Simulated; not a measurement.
# Structural relaxation of rock-salt NbC, an end member of the NbC–TiC series (64 atoms), part 2 of 2

How does rock-salt NbC, an end member of the NbC–TiC series (64 atoms) relax, and what do bonds, charges and levels look like afterwards?

Kohn-Sham DFT, PBE, PAW (set soft_2), plane waves.

So far. Step 3 (Relaxation): The relaxation changed the energy by -9.23 meV/atom, and atoms moved by 0.041 Å r.m.s., 0.088 Å at most.

## 4. Structure statistics after relaxation

Bonds before and after, by the cutoffs listed below:

```
pair  bonds before  bonds after  mean before (Å)  mean after (Å)  spread before (Å)  spread after (Å)
C-Nb           192          192            2.235           2.235              0.025             0.025
```

Density 7.80 g/cm³, 11.16 Å³ an atom.

g(r), total and by pair (bins of 0.2 Å):

| r (Å) | total | C-C | C-Nb | Nb-Nb |
| --- | --- | --- | --- | --- |
| 2.10 | 0.70 | 0.00 | 1.41 | 0.00 |
| 2.30 | 4.63 | 0.00 | 9.25 | 0.00 |
| 2.50 | 0.00 | 0.00 | 0.00 | 0.00 |
| 2.70 | 0.00 | 0.00 | 0.00 | 0.00 |
| 2.90 | 0.00 | 0.00 | 0.00 | 0.00 |
| 3.10 | 4.51 | 10.60 | 0.00 | 7.46 |
| 3.30 | 0.80 | 0.00 | 0.00 | 3.21 |
| 3.50 | 0.00 | 0.00 | 0.00 | 0.00 |
| 3.70 | 0.00 | 0.00 | 0.00 | 0.00 |
| 3.90 | 2.37 | 0.00 | 4.74 | 0.00 |
| 4.10 | 0.00 | 0.00 | 0.00 | 0.00 |
| 4.30 | 0.09 | 0.00 | 0.00 | 0.35 |
| 4.50 | 1.25 | 2.66 | 0.00 | 2.33 |
| 4.70 | 0.00 | 0.00 | 0.00 | 0.00 |
| 4.90 | 2.29 | 0.00 | 4.58 | 0.00 |
| 5.10 | 1.98 | 0.00 | 3.96 | 0.00 |
| 5.30 | 0.00 | 0.00 | 0.00 | 0.00 |
| 5.50 | 3.56 | 7.10 | 0.00 | 7.12 |
| 5.70 | 0.00 | 0.00 | 0.00 | 0.00 |
| 5.90 | 0.00 | 0.00 | 0.00 | 0.00 |
| 6.10 | 0.00 | 0.00 | 0.00 | 0.00 |
| 6.30 | 1.33 | 2.67 | 0.00 | 2.66 |
| 6.50 | 0.00 | 0.00 | 0.00 | 0.00 |
| 6.70 | 2.96 | 0.00 | 5.93 | 0.00 |
| 6.90 | 0.00 | 0.00 | 0.00 | 0.00 |
| 7.10 | 2.14 | 4.26 | 0.00 | 4.27 |
| 7.30 | 0.67 | 0.00 | 1.34 | 0.00 |
| 7.50 | 1.27 | 0.00 | 2.54 | 0.00 |

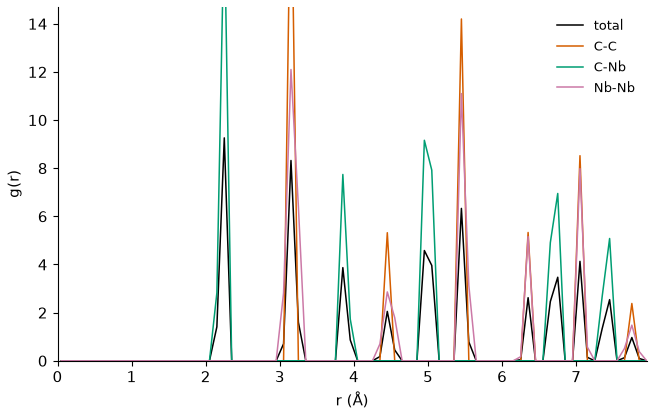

Pair distribution functions, with peaks cut at 14.

Bonds by pair of elements; cutoffs follow the first minimum of g(r), held within bounds set by covalent radii, and pairs that aren't listed don't count as bonded:

| pair A-B | cutoff (Å) | bonds | mean length (Å) | spread (Å) | shortest (Å) | B about A | A about B |
| --- | --- | --- | --- | --- | --- | --- | --- |
| C-Nb | 2.81 | 192 | 2.23 | 0.025 | 2.19 | 6 | 6 |

How many atoms have how many bonded neighbours:

| element | mean | 6 |
| --- | --- | --- |
| C | 6 | 32 |
| Nb | 6 | 32 |

Bond angles, per cent of each kind in bins of 5°:

```
angle (°)  C-Nb-C  Nb-C-Nb
    85–90    38.3     40.0
    90–95    41.7     40.0
   95–100     0.0      0.0
  100–105     0.0      0.0
  105–110     0.0      0.0
  110–115     0.0      0.0
  115–120     0.0      0.0
  120–125     0.0      0.0
  125–130     0.0      0.0
  130–135     0.0      0.0
  135–140     0.0      0.0
  140–145     0.0      0.0
  145–150     0.0      0.0
  150–155     0.0      0.0
  155–160     0.0      0.0
  160–165     0.0      0.0
  165–170     0.0      0.0
  170–175     0.0      0.0
  175–180    20.0     20.0
```

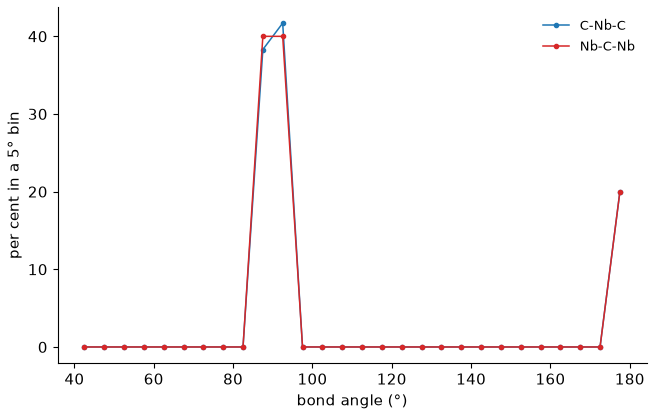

Distributions of the most common bond angles.

Bond angles (no mean is given where the spread exceeds 20°):

```
  angle  count  mean (°)  spread (°)
 C-Nb-C    480         -           -
Nb-C-Nb    480         -           -
```

First main peaks of g(r), for some of the pairs, lie near 3.18 Å (C-C), 2.24 Å (C-Nb) and 3.16 Å (Nb-Nb). With the cutoffs above, all C atoms have 6 and all Nb atoms have 6 bonded neighbours.

## 5. Single point at the relaxed geometry

The electronic structure is read at the final geometry, in a run of its own.

input.yaml

```yaml
crystal:
  lattice:
    - [8.94, 0.0, 0.0]
    - [0.0, 8.94, 0.0]
    - [0.0, 0.0, 8.94]
  atoms:
    - { symbol: Nb, position: [0.00283, 0.00336, 0.0024] }
    - { symbol: C, position: [0.25059, 0.99999, 7.0e-05] }
    - { symbol: Nb, position: [0.00286, 0.24771, 0.24678] }
    - { symbol: C, position: [0.2506, 0.25007, 0.25016] }
    [... 54 atom lines left out ...]
    - { symbol: Nb, position: [0.49598, 0.7546, 0.74988] }
    - { symbol: C, position: [0.75028, 0.75007, 0.74985] }
    - { symbol: Nb, position: [0.75153, 0.49903, 0.75114] }
    - { symbol: C, position: [0.50051, 0.5003, 0.74985] }
    - { symbol: Nb, position: [0.75032, 0.75457, 0.49558] }
    - { symbol: C, position: [0.50022, 0.75036, 0.49978] }
kpoints:
  mp_grid: { grid: [2, 2, 2] }
hamiltonian:
  xc: pbe
scf:
  occupations: { method: gaussian, width: 0.025 }
output:
  forces: true
  stress: true
  populations: intrinsic
  dos:
    method: { smearing: { sigma: 0.15 } }
    de: 0.1
    projected: { site_lists: { C: [C], Nb: [Nb] } }
  eigenvalues: true
  write_density: true
  write_potential: true
  volumetric_format: npy
  elf: true
```

Started as:

```
dft run input.yaml --threads 8 --pin off --max-ram 15872MiB --backend cpu --events-out ev --progress --plain --runs-dir out
```

Numbers of over 12 decimals in the logs are rounded to 6 here.

The program printed:

```text
Warning: at least one further symmetry operation maps every atom of the structure, as the run holds it, onto an atom to within 2.22e-5 (fractional), and is not used: no operation is sought that the atoms, as the run holds them, miss by more than 2.00e-5, twice crystal.symmetry.tolerance (1.0e-5). [...]
[...]
Crystal: 64 atoms, lattice volume = 714.517 Å³
Basis set: ecut = 420 eV, 13949 PW (Γ), exchange–correlation on 120×120×120 points (8 copies of the dense FFT grid, shifted against one another)
Bands: 336, of which v1, the nominal top of the filled ones, is band 272 counted from 1 (271 counted from 0)
Symmetry: 1 space group operations
[...]
k-points: 8
[...]
SCF iter   1: F=—  HF=-153737.021146 eV  |F-HF|=—  |Δ(HF+E_count)|=         —  Δρ=8.04e-3  dr2=5.79e-1  ethr=1.77e-3  ⟨swp⟩=5.4  Hψ=9752  notcnv=0  defer=145
[...]
SCF iter   6: F=-153736.884316 eV  HF=-153736.884316 eV  |F-HF|=2.55e-8  |Δ(HF+E_count)|=   2.68e-8  Δρ=3.42e-6  dr2=7.62e-8  ethr=1.84e-11  ⟨swp⟩=13.5  Hψ=18465  notcnv=0
SCF 1 converged in 6 iterations: F = -153736.884316 eV  dr2 = 7.62e-8
[...]
SCF converged after 6 iterations
Free energy (F): -153736.884316 eV
[...]
Internal energy: -153736.879512 eV  (E = F + TS)
E sigma→0 (E₀):  -153736.881914 eV
Entropy (-TS):   -0.004804 eV (-0.075 meV/atom)
Fermi energy:    18.600011 eV
[...]
--- Forces (eV/Å), atoms counted from 1 ---
  atom   1  Nb     0.00039677     0.00055510    -0.00075791
  atom   2  C      0.00009707    -0.00059786     0.00014119
  atom   3  Nb    -0.00112053     0.00129619    -0.00022421
  atom   4  C     -0.00050447     0.00011003    -0.00013034
  atom   5  Nb    -0.00013983    -0.00012511     0.00129819
  atom   6  C      0.00076619     0.00036153    -0.00022467
  atom   7  Nb     0.00050785     0.00022595    -0.00061327
  atom   8  C     -0.00067407     0.00016019     0.00013280
  atom   9  Nb     0.00012096     0.00062370     0.00011118
  atom  10  C     -0.00001026     0.00002761     0.00005551
  atom  11  Nb     0.00033596    -0.00070289     0.00049406
  atom  12  C      0.00039579     0.00036702    -0.00038634
  atom  13  Nb     0.00071898    -0.00032212    -0.00019674
  atom  14  C     -0.00045242    -0.00055046    -0.00040569
[...]
atom  63  Nb    -0.00014849     0.00092533    -0.00084629
  atom  64  C     -0.00010985     0.00080893    -0.00023713
  max |Σ_I F_I| component: 5.22e-6 eV/Å
--- Stress (GPa, compression-positive) ---
        3.630112      -0.047898       0.052086
       -0.047898       3.629917      -0.053189
        0.052086      -0.053189       3.628710
  P = ⅓ Tr σ = 3.6296 GPa (36.296 kbar)
--- Band table (eV; the first three rows and the last of 8) ---
[...]
--- intrinsic populations: 64 sites ---
  site symbol       q [e]
     0     Nb     12.3211
     1      C      4.6675
     2     Nb     12.3212
[...]
63      C      4.6844
  spilling = 0.000000 (of n_electrons = 544.000000)
```

Wall time 45 s (8 threads of Intel Xeon Platinum 8259CL at 2.50GHz (Skylake/Cascade Lake), shared host); peak memory 7.8 GiB; 5.2 min of CPU time.

The program notes that the atoms just miss a symmetry operation.

The run gave:

- free energy: -153736.8843 eV
- free energy per atom: -2402.1388 eV/atom
- SCF cycles: 6
- pressure: 3.63 GPa
- r.m.s. force component: 0.00059 eV/Å
- longest force: 0.00214 eV/Å
- Fermi energy: 18.6 eV
- levels partly filled by over 2 per cent: 3

Intrinsic-atomic-orbital charges by element:

| element | coordination | atoms | mean charge (e) | spread | least | most |
| --- | --- | --- | --- | --- | --- | --- |
| C | all | 32 | -0.683 | 0.0234 | -0.712 | -0.649 |
| Nb | all | 32 | 0.683 | 0.0045 | 0.679 | 0.698 |

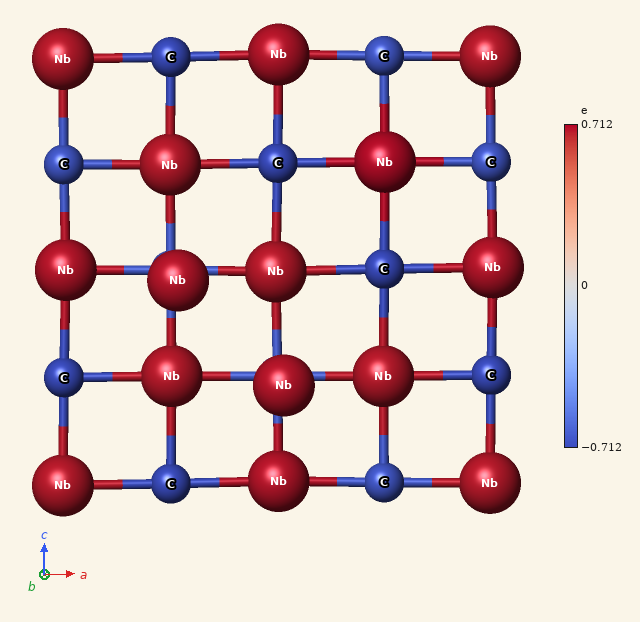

Atoms coloured by intrinsic-atomic-orbital charge. Drawn is a slice 4 Å thick, seen along the normal of the ac plane.

States in the cell by windows of 1 eV, zero at the Fermi level; the larger projections on atomic orbitals stand beside the total:

```
from (eV)  to (eV)  total  Nb d   C p
      -10       -9    1.2   0.0   0.0
       -9       -8    0.0   0.0   0.0
       -8       -7    1.0   0.4   0.4
       -7       -6   15.4   6.6   6.6
       -6       -5   29.3  11.8  13.9
       -5       -4   77.7  37.3  36.0
       -4       -3   55.6  26.9  26.7
       -3       -2    6.3   3.9   2.2
       -2       -1   11.8   5.4   6.1
       -1        0   27.6  16.7   9.7
        0        1   18.1  15.4   2.1
        1        2   51.3  38.6  10.4
```

Between -26 and -10 eV lie 63 more states.

The stored curve holds about 289 of the 544 electrons; the rest, give or take the few that broadening carries across the Fermi level, lie in deeper levels below its range.

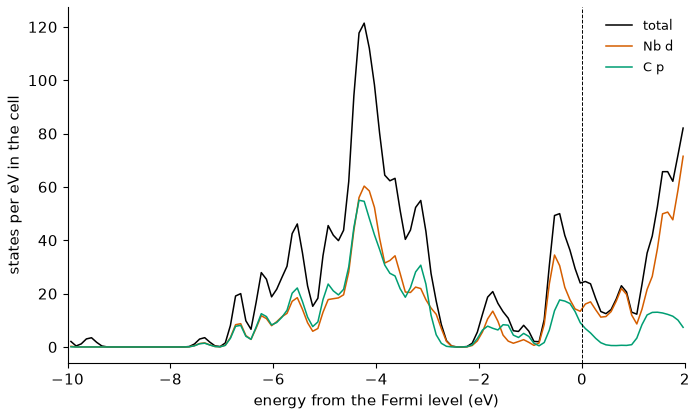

Total and projected density of states, with the broadening of the input.

The levels nearest the highest filled one (over half full), pooled over k-points and spins:

```
level less the highest filled one (eV)  occupation
                               -0.0373        1.98
                               -0.0373        1.98
                               -0.0372        1.98
                               -0.0171        1.75
                                     0        1.15
                                     0        1.15
                                0.0574       0.002
                                0.0575       0.002
                                0.0577       0.002
                                0.0638       0.001
                                0.0638       0.001
                                0.0638       0.001
```

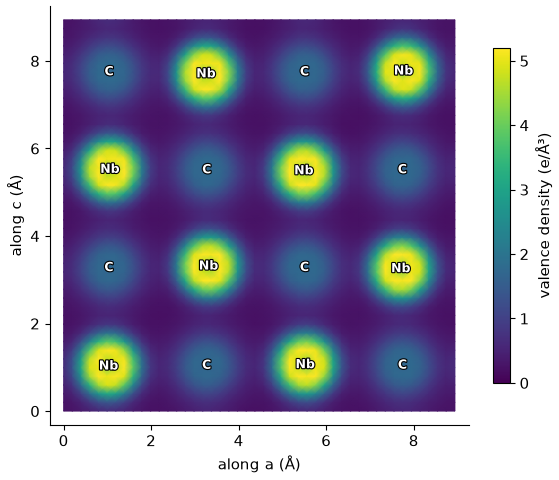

Valence density in the ac plane at fractional y = 0.000, with atoms of Nb and C within 0.2 Å of it. It is the smooth field of the valence electrons, not physical close to the nuclei. The map starts off the cell's origin, so that atoms lie inside it.

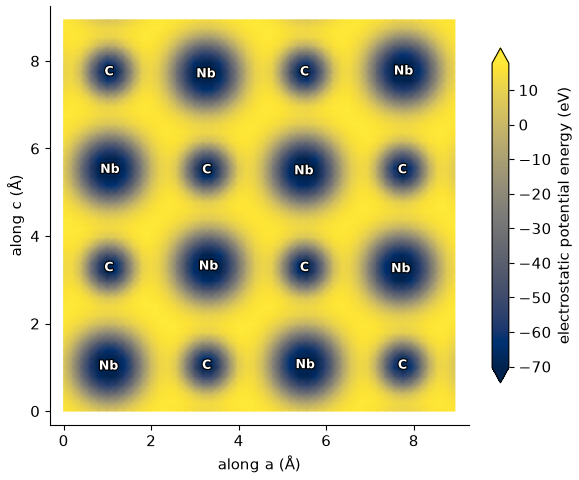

Electrostatic potential energy in the ac plane at fractional y = 0.000, with atoms of Nb and C within 0.2 Å of it. With pseudopotentials it is smooth inside the atoms' cores, unlike the true potential. The map starts off the cell's origin, so that atoms lie inside it.

Mean intrinsic-atomic-orbital charges: C -0.68, Nb +0.68 e.

Local excerpt of 8 atoms (numbers count through the whole input) about C52, picked at random; x, y, z are measured from there.

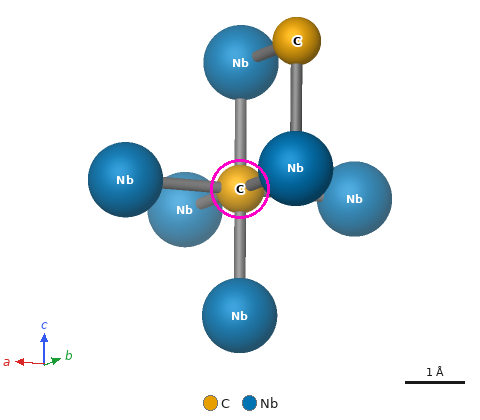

The atoms of the table, within 3.2 Å (arrows a, b, c point along x, y, z); some may hide others; the central atom is ringed.

| atom | x | y | z | distance (Å) | bonds | intrinsic-atomic-orbital charge (e) |
| --- | --- | --- | --- | --- | --- | --- |
| C52 | 0.00 | 0.00 | 0.00 | 0.00 | 6 | -0.65 |
| Nb51 | -2.19 | -0.04 | 0.00 | 2.20 | 6 | 0.68 |
| Nb63 | 0.00 | 0.04 | 2.20 | 2.20 | 6 | 0.68 |
| Nb19 | 2.20 | 0.02 | 0.00 | 2.20 | 6 | 0.69 |
| Nb55 | 0.00 | -0.02 | -2.20 | 2.20 | 6 | 0.69 |
| Nb53 | -0.02 | -2.22 | -0.01 | 2.22 | 6 | 0.68 |
| Nb37 | 0.01 | 2.22 | 0.02 | 2.22 | 6 | 0.68 |
| C42 | 0.00 | 2.23 | 2.23 | 3.16 | 6 | -0.65 |

The column of bonds counts only the pairs C-Nb within 2.81 Å; other neighbours, such as metal atoms beside each other in a compound, aren't counted, and periodic images can show an atom twice.

## 6. Outcome

| Property | Result |
| --- | --- |
| energy change in the relaxation | -9.23 meV/atom |
| r.m.s. displacement | 0.041 Å |
| largest displacement | 0.088 Å |
| free energy per atom | -2402.1388 eV/atom |
| density | 7.803 g/cm³ |
| pressure | 3.63 GPa |
| r.m.s. force component | 0.00059 eV/Å |
| wall time of the 3 DFT runs | 7 min |

What this shows: Relaxation lowers the energy by 9.23 meV/atom and moves atoms by 0.041 Å r.m.s.; the r.m.s. force component goes from 0.26 to 5.9e-4 eV/Å, the pressure goes from 3.7 to 3.6 GPa. By the final cutoffs no bond was broken or made. The r.m.s. move is of the size of the random displacements put into the start (0.035 Å r.m.s. in three dimensions). First to last step the energy falls by 0.591 eV; the largest move, 0.09 Å, is that of Nb35. Judged within 0.08 Å, the space group went from Cm to R-3m. With the cutoffs above, all C atoms have 6 and all Nb atoms have 6 bonded neighbours. 3 levels are partly filled, by over 2 % (on the run's k-points): at this level the cell shows no clear gap.

**Limits.** The pressure of 3.6 GPa means that a free cell would grow at this level.

[Logs are printed without paths, hosts, clocks, repeated set-up lines and the standing remarks that a program may print on its own settings, such as how far it seeks lower states.]

[Hosts, paths, dates, database ids (printed as entryN), source tags and the programs' standing remarks are cut or masked in the printed files.]
